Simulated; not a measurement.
## Run report: MoCl4O, frequency calculation

The run: frequency calculation of MoCl4O. Method and program: HF/STO-3G, RHF.

The geometry was optimised with HF/STO-3G. Figures and captions count atoms from 1; the log counts them from 0 in places.

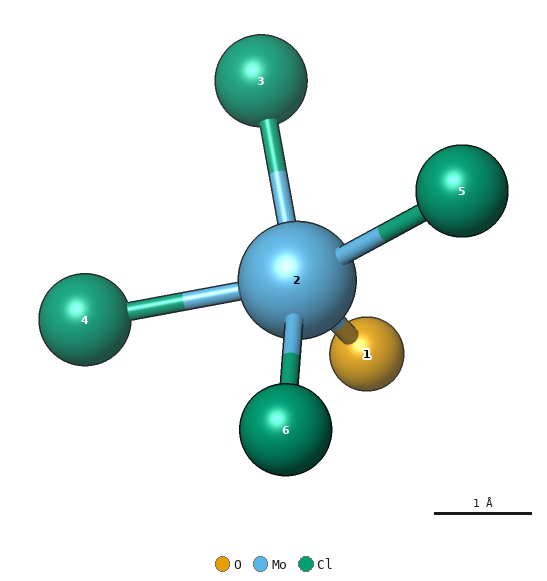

Fig. 1: The structure (ball-and-stick view, seen at a tilt; atoms are numbered from 1 in the order of the input). Sticks mark near contacts. Bond lengths as drawn: Cl–Mo 2.27 Å and Mo–O 1.58 Å.

Summary

| quantity | value |
| --- | --- |
| outcome | converged |
| total energy | −5828.398195 hartree |
| basis functions | 68 |
| largest force | 0.001 eV/Å |
| zero-point energy | 0.010895 hartree |
| dipole moment | 1.96 D |
| wavenumbers, lowest and highest | 58 and 1468 cm⁻¹ |
| hardware | 1 thread of Intel Xeon (Sapphire Rapids), 64 GiB of memory available, shared host |
| wall time | 87 s |
| peak memory | 0.21 GiB |

Input file
```yaml
crystal:
  periodic: [false, false, false]
  atoms:
    - {symbol: O, position_ang: [-0.071360, -0.986616, 1.354787]}
    - {symbol: Mo, position_ang: [-0.004096, -0.056450, 0.077526]}
    - {symbol: Cl, position_ang: [1.818077, -0.815067, -1.048144]}
    - {symbol: Cl, position_ang: [-1.256316, -1.164102, -1.461485]}
    - {symbol: Cl, position_ang: [1.293964, 1.684331, 0.747054]}
    - {symbol: Cl, position_ang: [-1.780279, 1.337904, 0.330252]}
basis:
  gaussian: {orbitals: STO-3G}
phonons: {temperatures: {t_min: 298.15, t_max: 298.15, t_step: 1}}
hamiltonian: {xc: hf}
```

Run as:
```bash
dft run input.yaml --threads 1 --pin off --max-ram 3480MiB --events-out events.jsonl --progress --plain --runs-dir runs
```

Output
```
Functional definition: HF
  name "HF"
  exchange = exact_x
  correlation = 0
893 factors; integrals over basis functions are off by at most 1.0e-4 eV
mean field evaluation 1: about -158580.3934 eV, gradient 7.6e1 eV
mean field evaluation 2: about -158580.4605 eV, gradient 7.6e1 eV
mean field evaluation 4: about -158598.5364 eV, gradient 7.2e0 eV
mean field evaluation 8: about -158598.7929 eV, gradient 6.8e-2 eV
mean field evaluation 16: about -158584.7534 eV, gradient 4.9e1 eV
mean field evaluation 32: about -158580.6326 eV, gradient 3.9e1 eV
mean field -158598.79448647 eV, -5828.3981952539 hartree, gradient 2.5e-5 eV, S^2 0.000000; 0 other end points of the search recorded, 0 dependent functions left out
the calculation of the forces begins
reference -158598.79448647 eV, -5828.3981952539 hartree; 59, 59 occupied and 9, 9 virtual orbitals, 893 factors
these checks for a lower state are left out or cut short: stability, starts, cluster_reference, orbital_swaps, neighbouring_geometries, increment
893 factors; integrals over basis functions are off by at most 1.0e-4 eV
mean field -158598.79447129 eV, -5828.3981946961 hartree, gradient 3.3e-6 eV, S^2 0.000000; 0 other end points of the search recorded, 0 dependent functions left out
[... from here on the field's lines of each further geometry are left out, up to the last ...]
the calculation of the forces begins
reference -158598.79448048 eV, -5828.3981950337 hartree; 59, 59 occupied and 9, 9 virtual orbitals, 893 factors
these checks for a lower state are left out or cut short: stability, starts, cluster_reference, orbital_swaps, neighbouring_geometries, increment
893 factors; integrals over basis functions are off by at most 1.0e-4 eV
mean field -158598.79447866 eV, -5828.3981949668 hartree, gradient 3.3e-6 eV, S^2 0.000000; 0 other end points of the search recorded, 0 dependent functions left out
the calculation of the forces begins
reference -158598.79447866 eV, -5828.3981949668 hartree; 59, 59 occupied and 9, 9 virtual orbitals, 893 factors
Total energy: -158598.79448647 eV, -5828.3981952539 hartree
Atom 0 at    -0.071360    -0.986616     1.354787 Å, force     0.000048     0.000021     0.000103 eV/Å
Atom 1 at    -0.004096    -0.056450     0.077526 Å, force     0.000114    -0.000006     0.000011 eV/Å
Atom 2 at     1.818077    -0.815067    -1.048144 Å, force     0.000265    -0.000470     0.000188 eV/Å
Atom 3 at    -1.256316    -1.164102    -1.461485 Å, force     0.000131     0.000572    -0.000193 eV/Å
Atom 4 at     1.293964     1.684331     0.747054 Å, force    -0.000277     0.000034    -0.000476 eV/Å
Atom 5 at    -1.780279     1.337904     0.330252 Å, force    -0.000280    -0.000151     0.000368 eV/Å
Dipole moment:    -0.017432    -0.240477     0.330229 e Å
Vibrations: 57.61 173.69 173.90 200.41 253.20 314.11 314.32 366.30 466.89 496.63 496.79 1468.41 cm⁻¹, zero-point energy 0.296462 eV
```

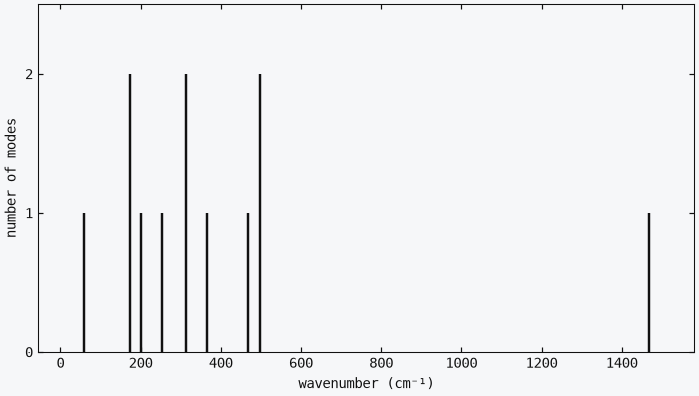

Fig. 2: Harmonic vibrational wavenumbers from the force constants; neighbouring modes closer than 6 cm⁻¹ are counted in one stick. 12 modes from 58 to 1468 cm⁻¹, none imaginary.

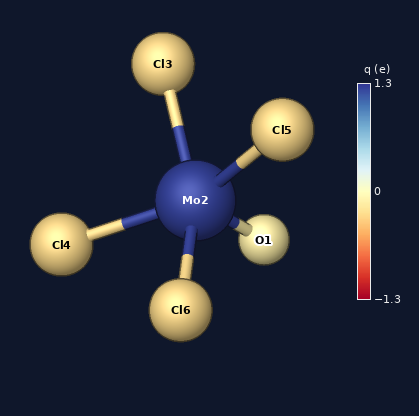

Fig. 3: Mulliken charges, as the colour of each atom (ball-and-stick view, seen at a tilt; atoms are numbered from 1 in the order of the input). By element: O −0.12, Mo +1.24 and Cl −0.28 e.
